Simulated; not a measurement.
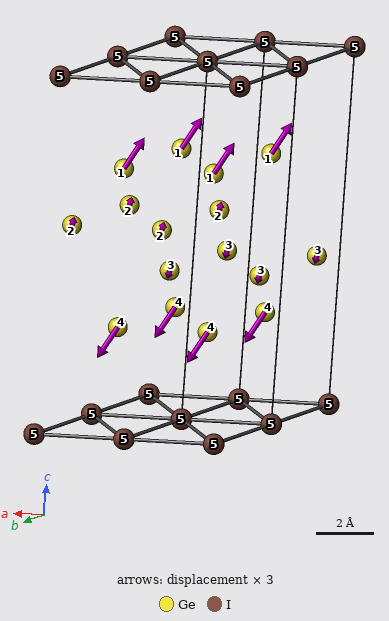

A relaxation of a crystal of Ge₄I (a generated structure, set up in C2/m). The starting structure is drawn; purple arrows show the displacements (the part carried along by the change of the cell is left out), magnified 3 times.

The picture is a ball-and-stick view of the cell of the calculation, repeated 2 × 2 × 1 with one cell outlined, seen from a free direction.

The run lets cell and atoms move.

Level of theory: Kohn-Sham DFT of a periodic cell, LDA, built-in PAW.

The input:
```yaml
crystal:
  lattice:
    - [2.74586, -1.78131, 0.0]
    - [2.74586, 1.78131, 0.0]
    - [-1.1353, 0.0, 12.99068]
  atoms:
    - { symbol: Ge, position: [0.51819, 0.51819, 0.72253] }
    - { symbol: Ge, position: [0.84479, 0.84479, 0.57805] }
    - { symbol: Ge, position: [0.15521, 0.15521, 0.42195] }
    - { symbol: Ge, position: [0.48181, 0.48181, 0.27747] }
    - { symbol: I, position: [0.0, 0.0, 0.0] }
hamiltonian:
  xc: lda
  pseudopotentials: { kind: paw }
kpoints:
  mp_grid: { grid: [7, 7, 2] }
scf:
  occupations: { method: fermi_dirac, width: 0.05 }
output:
  forces: true
  stress: true
  eigenvalues: true
relax:
  f_tol: 0.01
  max_steps: 40
  cell: { stress_tol: 0.05, p_target: 2.0 }
```

Run as
```bash
dft run input.yaml --threads 2 --pin off --max-ram 5632MiB --backend cpu --events-out ev --progress --plain --runs-dir out
```

**What happened in the run?**

After 15 accepted moves (17 points after the start) the energy has fallen by 40.9 meV per atom. With the target pressure of 2 GPa, the enthalpy E + pV changes by −96.0 meV per atom. Largest force component: 0.27 eV/Å at the start, 0.0033 eV/Å at the end. The pressure goes from −3.98 to 2.01 GPa. The SCF was repeated twice at an unchanged geometry on a basis and grid sized afresh for the cell, which shifted the energy by 0.9 meV per atom at most. The largest moves relative to the cell, 0.44 Å, are those of Ge1 and Ge4. Ge4 goes along [3 3 −2]. I stays in place. Cell: a = b 3.273 → 3.065 Å (−6.4 %), c 13.040 → 11.811 Å (−9.4 %), α 94.2° → 94.6°, β 94.2° → 94.6°, γ 65.9° → 72.0°. Volume −17.4 %. Among the contacts that change: Ge1–I5 4.042 → 3.426 Å, I5–I5 3.273 → 3.065 Å, I5–I5 (another image) 3.563 → 3.604 Å. Among the angles between lasting bonds that change: I5–I5–I5 65.9° → 72.0°, I5–I5–I5 114.1° → 108.0°. The space group stays C2/m (No. 12). The run took 84 s on 2 threads of Arm Neoverse V2, on a shared host, peak memory 0.48 GiB.

Limits of the set-up: without a dispersion correction the spacing of layers or molecules that only dispersion holds together is unreliable.
